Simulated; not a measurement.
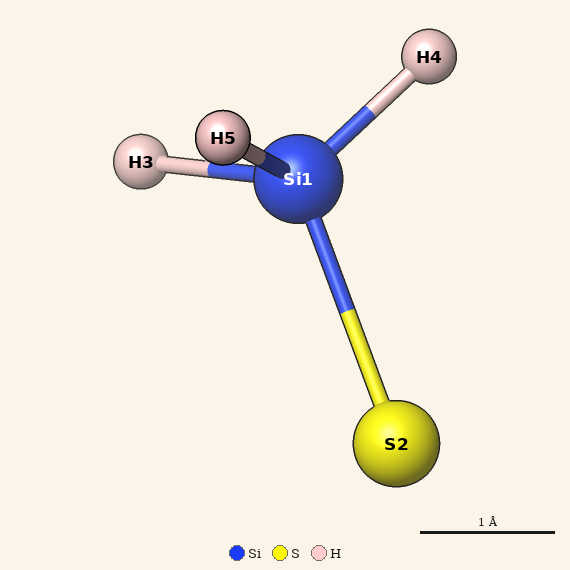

Simulated data, not a measurement (program: the program).

Orthographic view. Depth is shown by fading: the farther an atom, the more it takes the colour of the background. State: neutral, doublet. Geometry: atoms displaced at random (about 0.04 Å) from a stationary point of PBE0-D4.

Give the geometry as a Z-matrix, atoms in numerical order, with these reference atoms: 2 to 1; 3 to 1, 2; 4 to 1, 3, 2; 5 to 1, 4, 3.

```
Si 
S    1   2.125
H    1   1.515   2   114.7
H    1   1.375   3   110.9   2   130.4
H    1   1.563   4   109.2   3  -116.1
```

Cost: the PBE-D4/def2-TZVPP run behind this (5 atoms in its input) took 8 s of wall time on 2 threads (processor not recorded). The program was a development build.
